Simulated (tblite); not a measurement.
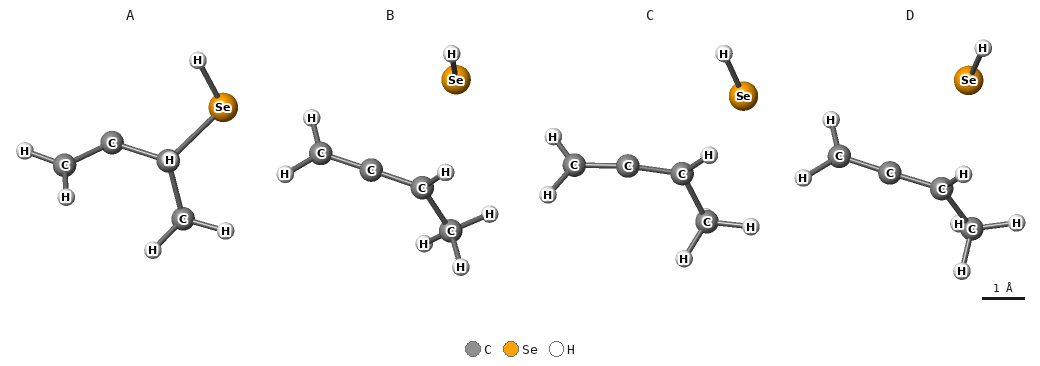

4 geometries from one relaxation of C4H7Se (multiplicity 2), in shuffled order. The picture is a ball-and-stick view, seen face on.

Level of theory: GFN2-xTB geometry optimisation, gas phase (tblite). 

Order the frames from highest to lowest energy.

Answer. A, C, D, B. They are steps 0, 18, 59, 119, at +1.115 eV, +0.291 eV, +0.041 eV relative to the last. Over 119 geometry steps the energy falls by 1.115 eV. The atom that moves furthest after the best rigid fit is an H atom (1.24 Å). By element the largest moves are H 1.24 Å, Se 0.98 Å, C 0.90 Å. Among the contacts that change: C–Se 1.958 → 3.017 Å, C–Se 2.840 → 3.653 Å, C–Se 2.803 → 3.175 Å, C–C 1.486 → 1.309 Å. Bonds break, among them: C–Se (1.96 → 3.02 Å). Among the angles between lasting bonds that change: C–C–C 122.2° → 179.0°, C–C–C 112.1° → 124.1°, C–C–H 109.8° → 119.6°.

Run time: the GFN2-xTB geometry optimisation behind this (12 atoms in its input) took 0.44 s (wall time) on one thread of Arm Neoverse V2, with a peak memory of 0.18 GiB. The host was shared, so the time is rough.
